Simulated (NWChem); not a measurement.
**ZnH$_{2}$S: single-point calculation**

System: ZnH$_{2}$S.
Method: TPSSh/def2-TZVP, RKS (NWChem 7.3.0).

The geometry comes from this level: PBE0-D4/def2-TZVP.

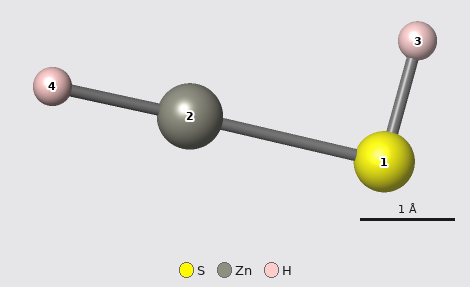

**Figure 1.** The input geometry (ball-and-stick view, seen at a tilt; atoms are numbered from 1 in the order of the input). Sticks mark near contacts.

## Input
```
start h2szn
title "H2SZn TPSSh"
memory stack 880 mb heap 220 mb global 1100 mb
charge 0
geometry units angstroms noautosym nocenter noautoz
 S    -0.078900   -1.468800    0.308900
 Zn   -0.340600    0.563600   -0.412000
 H     1.019100   -1.144800    1.014800
 H    -0.544000    1.989700   -0.932000
end
basis spherical bse
 * library def2-TZVP
end
dft
 xc xctpssh
 mult 1
 grid fine
 convergence energy 1e-08
 iterations 100
 mulliken
 print low
end
task dft
```

Hardware: 1 thread of AMD EPYC (Zen 5), 16 GiB of memory available, shared host.

Run as:
```bash
nwchem h2szn.nw > h2szn.out
```

## The program's output
```
Northwest Computational Chemistry Package (NWChem) 7.3.0
             --------------------------------------------------------

           Job information
           ---------------

    nwchem branch   = 7.3.0
    use scalapack   = T
    input           = h2szn.nw
    prefix          = h2szn.
    data base       = ./h2szn.db
    status          = startup
    nproc           =        1

           Memory information
           ------------------

    heap     =     28835840 doubles =      220.0 Mbytes
    stack    =    115343357 doubles =      880.0 Mbytes
    global   =    144179200 doubles =     1100.0 Mbytes (distinct from heap & stack)
    total    =    288358397 doubles =     2200.0 Mbytes
    verify   = yes
    hardfail = no

           Directory information
           ---------------------

  0 permanent = .
  0 scratch   = .

                                NWChem Input Module
                                -------------------

                                    H2SZn TPSSh
                                    -----------

 Scaling coordinates for geometry "geometry" by  1.889725989
 (inverse scale =  0.529177249)

                             Geometry "geometry" -> ""
                             -------------------------

 Output coordinates in angstroms (scale by  1.889725989 to convert to a.u.)

  No.       Tag          Charge          X              Y              Z
 ---- ---------------- ---------- -------------- -------------- --------------
    1 S                   16.0000    -0.07890000    -1.46880000     0.30890000
    2 Zn                  30.0000    -0.34060000     0.56360000    -0.41200000
    3 H                    1.0000     1.01910000    -1.14480000     1.01480000
    4 H                    1.0000    -0.54400000     1.98970000    -0.93200000

      Atomic Mass
      -----------

      S                 31.972070
      Zn                63.929100
      H                  1.007825

 Effective nuclear repulsion energy (a.u.)     142.0954336895

            Nuclear Dipole moment (a.u.)
            ----------------------------
        X                 Y               Z
 ---------------- ---------------- ----------------
   -20.7970014221   -10.8619560098   -13.8607621810

            XYZ format geometry
            -------------------
     4
 geometry
 S                    -0.07890000    -1.46880000     0.30890000
 Zn                   -0.34060000     0.56360000    -0.41200000
 H                     1.01910000    -1.14480000     1.01480000
 H                    -0.54400000     1.98970000    -0.93200000

 ==============================================================================
                                internuclear distances
 ------------------------------------------------------------------------------
       center one      |      center two      | atomic units |  angstroms
 ------------------------------------------------------------------------------
    2 Zn               |   1 S                |     4.10503  |     2.17229
    3 H                |   1 S                |     2.54158  |     1.34494
    4 H                |   2 Zn               |     2.89414  |     1.53151
 ------------------------------------------------------------------------------
                         number of included internuclear distances:          3
 ==============================================================================

 ==============================================================================
                                 internuclear angles
 ------------------------------------------------------------------------------
        center 1       |       center 2       |       center 3       |  degrees
 ------------------------------------------------------------------------------
    2 Zn               |   1 S                |   3 H                |    92.70
    1 S                |   2 Zn               |   4 H                |   179.13
 ------------------------------------------------------------------------------
                            number of included internuclear angles:          2
 ==============================================================================

 Summary of "ao basis" -> "" (spherical)
 ------------------------------------------------------------------------------
       Tag                 Description            Shells   Functions and Types
 ---------------- ------------------------------  ------  ---------------------
 *                         def2-TZVP                  on all atoms

                                 NWChem DFT Module
                                 -----------------

                                    H2SZn TPSSh

                      Basis "ao basis" -> "ao basis" (spherical)
                      -----
  [basis functions not shown]

 Summary of "ao basis" -> "ao basis" (spherical)
 ------------------------------------------------------------------------------
       Tag                 Description            Shells   Functions and Types
 ---------------- ------------------------------  ------  ---------------------
 S                         def2-TZVP                13       37   5s5p2d1f
 Zn                        def2-TZVP                16       48   6s5p4d1f
 H                         def2-TZVP                 4        6   3s1p

  Caching 1-el integrals
   Time after variat. SCF:      0.7

     ---------------------------------------------
      Total Density - Mulliken Population Analysis
     ---------------------------------------------

    Atom       Charge   Shell Charges
 -----------   ------   -------------------------------------------------------
    1 S   16    16.77   2.01  0.49  1.48  1.08  0.79  4.19  1.69  0.93  2.60  1.47  0.01  0.03  0.00
    2 Zn  30    29.37   2.00  2.00  1.18  0.79  0.69  0.37  5.99  4.77  1.25  0.27  0.05  5.43  3.38  1.14  0.05  0.00
    3 H    1     0.74   0.19  0.40  0.13  0.02
    4 H    1     1.12   0.20  0.55  0.36  0.01
   Time prior to 1st pass:      0.7

           Memory utilization after 1st SCF pass:
           Heap Space remaining (MW):        0.00                  96
          Stack Space remaining (MW):      115.34           115342708

   convergence    iter        energy       DeltaE   RMS-Dens  Diis-err    time
 ---------------- ----- ----------------- --------- --------- ---------  ------
 d= 0,ls=0.0,diis     1  -2178.7850866947 -2.32D+03  7.79D-03  6.24D-01     2.1
 d= 0,ls=0.0,diis     2  -2178.8011047829 -1.60D-02  5.15D-03  2.17D-01     3.5
 d= 0,ls=0.0,diis     3  -2178.8184254526 -1.73D-02  2.08D-03  1.16D-01     5.0
 d= 0,ls=0.0,diis     4  -2178.8332599011 -1.48D-02  2.07D-04  7.09D-04     6.4
 d= 0,ls=0.0,diis     5  -2178.8333344277 -7.45D-05  6.74D-05  5.91D-04     7.9
  Resetting Diis
 d= 0,ls=0.0,diis     6  -2178.8333582475 -2.38D-05  2.63D-05  3.66D-05     9.3
 d= 0,ls=0.0,diis     7  -2178.8333603257 -2.08D-06  1.37D-05  7.28D-07    10.7
 d= 0,ls=0.0,diis     8  -2178.8333602876  3.81D-08  7.40D-06  1.09D-06    12.1
 d= 0,ls=0.0,diis     9  -2178.8333604351 -1.48D-07  6.76D-07  2.89D-08    13.6
 d= 0,ls=0.0,diis    10  -2178.8333604368 -1.67D-09  1.88D-07  3.56D-09    15.0

         Total DFT energy =    -2178.833360436773
      One electron energy =    -3316.345699042382
           Coulomb energy =     1092.979274465394
    Exchange-Corr. energy =      -97.562369549302
 Nuclear repulsion energy =      142.095433689518

 Numeric. integr. density =       48.000001218632

     Total iterative time =     14.3s

     ---------------------------------------------
      Total Density - Mulliken Population Analysis
     ---------------------------------------------

    Atom       Charge   Shell Charges
 -----------   ------   -------------------------------------------------------
    1 S   16    16.38   2.01  0.48  1.48  1.08  0.79  4.18  1.67  0.93  2.40  1.28  0.02  0.04  0.01
    2 Zn  30    29.75   2.00  2.00  1.20  0.78  0.90  0.25  5.99  4.81  1.22  0.51  0.09  5.41  3.20  1.27  0.13  0.00
    3 H    1     0.85   0.24  0.48  0.10  0.02
    4 H    1     1.02   0.22  0.56  0.24  0.01

     -------------------------------------------
      Total Density - Lowdin Population Analysis
     -------------------------------------------

    Atom       Charge   Shell Charges
 -----------   ------   -------------------------------------------------------
    1 S   16    16.01   1.99  0.84  1.13  0.84  0.66  3.91  1.88  1.06  2.12  1.48  0.02  0.08  0.01
    2 Zn  30    29.89   2.00  2.00  1.12  0.85  0.58  0.34  5.93  4.31  1.73  0.57  0.27  5.14  3.45  1.23  0.37  0.00
    3 H    1     0.94   0.24  0.42  0.20  0.08
    4 H    1     1.15   0.24  0.50  0.39  0.02

 Task  times  cpu:       15.0s     wall:       15.0s
 Total times  cpu:       15.0s     wall:       15.0s
```

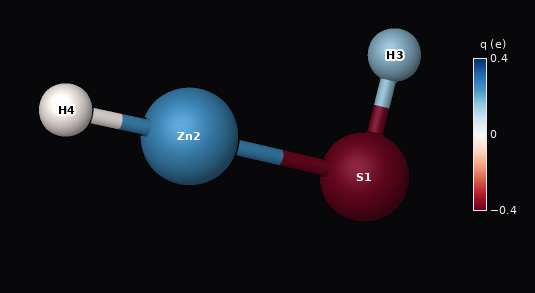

**Figure 2.** Mulliken charges, as the colour of each atom (ball-and-stick view, seen at a tilt; atoms are numbered from 1 in the order of the input). By element: S −0.38, Zn +0.25 and H −0.02 to +0.15 e.

## Results in brief

```csv
quantity,value
outcome,converged
total energy,−2178.833360 hartree
wall time,16 s
peak memory,0.12 GiB
```
